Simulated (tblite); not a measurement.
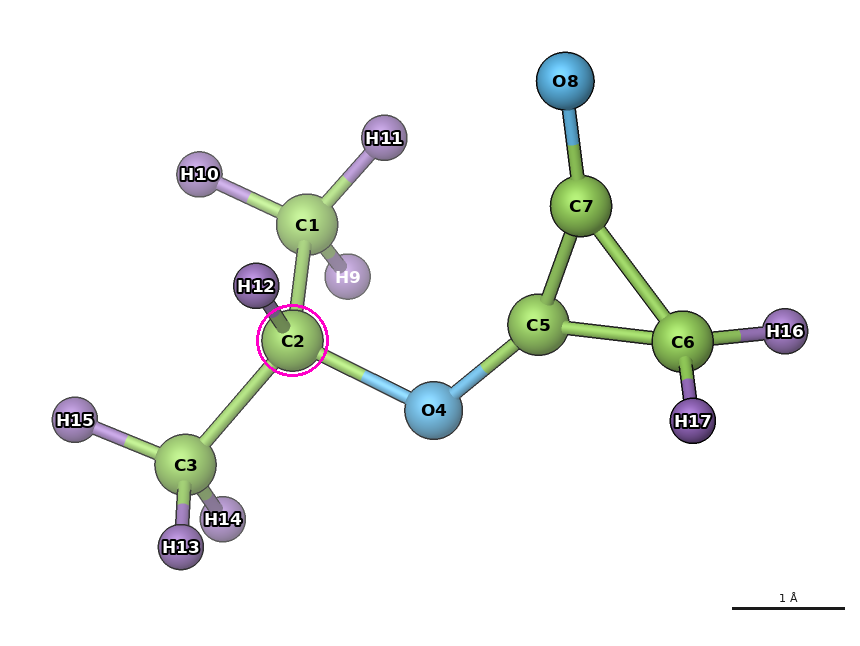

Orthographic view. Atoms fade into the background with distance from the viewer. Charge 0, doublet. The geometry was computed by an optimisation with GFN2-xTB. A GFN2-xTB frequency run at this geometry shows a minimum.

**Which atoms are bonded to the circled atom?**

The circled atom is C2; it is bonded to C1, C3, O4, H12.

**Of C2 and H12, which is nearer the viewer?**

H12; the bond to C2 points away from the viewer, so it looks shorter than its 1.10 Å.

**What is the shortest path along bonds from the circled atom to H17?**

C2–O4–C5–C6–H17, 4 bonds; through space the two are 4.32 Å apart.

**Which atom is farthest from the viewer?**

H9, 2.2 Å behind the mean position.

Timing: the GFN2-xTB harmonic vibrations run behind this (17 atoms in its input) took 0.5 s of wall time on one thread of Arm Neoverse V1, with a peak memory of 0.18 GiB. The host was shared with other jobs, which can slow a run.
